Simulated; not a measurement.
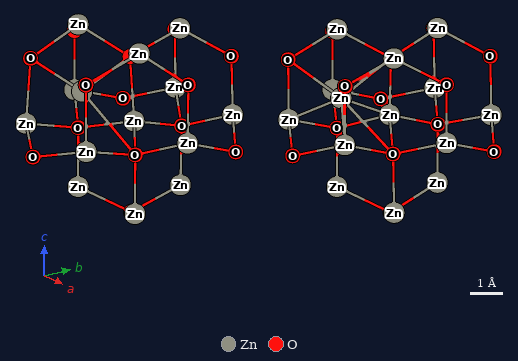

Two geometries of a defect cell of composition Zn$_{49}$O$_{48}$ (cell charge −1), drawn at one scale. One is the start of a relaxation, the other its converged end. Style: ball-and-stick. Shown: the atoms within 4.2 Å of the atom that moves most (axes of the cell of the calculation (origin shifted)), from a free direction.

Level of theory: DFT, PBEsol, PAW, plane waves. (plane-wave cutoff 420 eV; k-point mesh 1 × 1 × 1; mesh shifted by (0.25, 0.25, 0.25); collinear spin; atoms relaxed in a fixed cell; force threshold 0.03 eV/Å; at most 80 steps)

### Which geometry has the lower energy?

The left one is the relaxed one. The energy falls by 2.434 eV per cell of the calculation in 5 geometry steps. Largest force component: 3.6 eV/Å at the start, 0.0099 eV/Å at the end. A Zn atom moves most: 0.26 Å roughly along [0 1 −2]. Largest moves by element: Zn 0.26 Å, O 0.13 Å. The cell doesn't change. Some distances before and after: Zn–Zn 2.078 → 2.414 Å, O–Zn 1.910 → 2.201 Å, Zn–Zn 2.131 → 2.412 Å, O–Zn 1.977 → 2.206 Å. Among the angles between lasting bonds that change: O–Zn–O 112.3° → 101.4°, Zn–O–Zn 109.4° → 119.1°, Zn–O–Zn 109.8° → 118.8°. Cost: 7.7 s on 1 × NVIDIA GB200 with 8 threads of Arm Neoverse-V2, peak memory 2.1 GiB.

Limits of the set-up: the cell is charged, on a uniform background, and energies carry no finite-size correction.
